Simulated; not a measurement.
**C4H10Zn (charge +1): single-point calculation**

C4H10Zn, charge +1, multiplicity 2, computed with BLYP/def2-SVP, UKS.

The geometry was optimised with r2SCAN/def2-SVP.

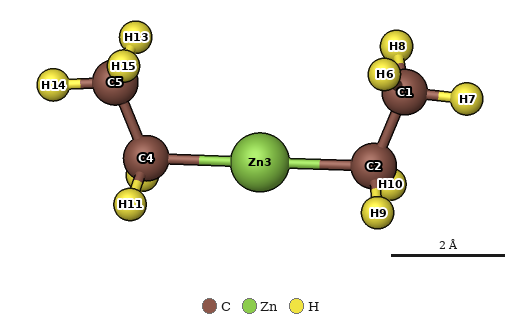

The structure (ball-and-stick view, seen at a tilt; atoms are numbered from 1 in the order of the input). Sticks mark near contacts. Bond lengths as drawn: C–C 1.50 Å, C–H 1.10 to 1.11 Å and C–Zn 2.04 Å.

The input:
```yaml
crystal:
  periodic: [false, false, false]
  atoms:
    - {symbol: C, position_ang: [0.219451, 1.977403, 1.787653]}
    - {symbol: C, position_ang: [1.054785, 0.737465, 1.736653]}
    - {symbol: Zn, position_ang: [0.517483, -0.476281, 0.192404]}
    - {symbol: C, position_ang: [-0.025434, -1.684742, -1.354024]}
    - {symbol: C, position_ang: [-1.162283, -1.109755, -2.138112]}
    - {symbol: H, position_ang: [-0.847202, 1.783648, 1.974580]}
    - {symbol: H, position_ang: [0.574974, 2.579982, 2.652106]}
    - {symbol: H, position_ang: [0.333184, 2.622899, 0.904119]}
    - {symbol: H, position_ang: [0.923143, 0.030868, 2.573612]}
    - {symbol: H, position_ang: [2.119963, 0.881801, 1.488306]}
    - {symbol: H, position_ang: [-0.244232, -2.607988, -0.791124]}
    - {symbol: H, position_ang: [0.942193, -1.747397, -1.880221]}
    - {symbol: H, position_ang: [-0.920697, -0.156700, -2.631625]}
    - {symbol: H, position_ang: [-1.394481, -1.825690, -2.956829]}
    - {symbol: H, position_ang: [-2.090848, -1.005523, -1.557479]}
basis:
  gaussian:
    orbitals: def2-SVP
total_charge: 1
magnetization:
  spin_polarized: true
  initial_magnetization: 1
hamiltonian:
  xc: {name: BLYP}
```

Machine: 8 threads of Arm Neoverse V1, 24 GiB of memory available, shared host.

Command:
```bash
dft run molecule.yaml --threads 8 --pin off --max-ram 17400MiB --events-out events.jsonl --progress --plain --runs-dir runs
```

Output:
```
Functional definition: BLYP
  name "BLYP"
  parameter beta = 0.0042
  parameter a = 0.04918
  parameter b = 0.132
  parameter c = 0.2533
  parameter d = 0.349
  exchange = b88_x(beta = beta)
  correlation = lyp_c(a = a, b = b, c = c, d = d)
1570 factors; their error is unknown
mean field evaluation 1: about -52655.9133 eV, gradient 1.1e2 eV
mean field evaluation 2: about -52442.0859 eV, gradient 1.9e2 eV
mean field evaluation 4: about -52709.9425 eV, gradient 2.4e1 eV
mean field evaluation 8: about -52712.1758 eV, gradient 3.9e-1 eV
mean field evaluation 16: about -52712.1090 eV, gradient 4.9e-4 eV
mean field -52712.10895476 eV, -1937.1342745365 hartree, gradient 3.2e-5 eV, S^2 0.755732; 0 other end points of the search recorded, 0 dependent functions left out
reference -52712.10936958 eV, -1937.1342897812 hartree; 32, 31 occupied and 105, 106 virtual orbitals, 1570 factors
Total energy: -52712.10936958 eV, -1937.1342897812 hartree
```

Key numbers:

- outcome: converged
- total energy: −1937.134290 hartree
- basis functions: 137
- ⟨S²⟩: 0.756
- SCF solution under orbital rotations: stable
- wall time: 1.7 s (CPU time 11 s)
- peak memory: 0.25 GiB
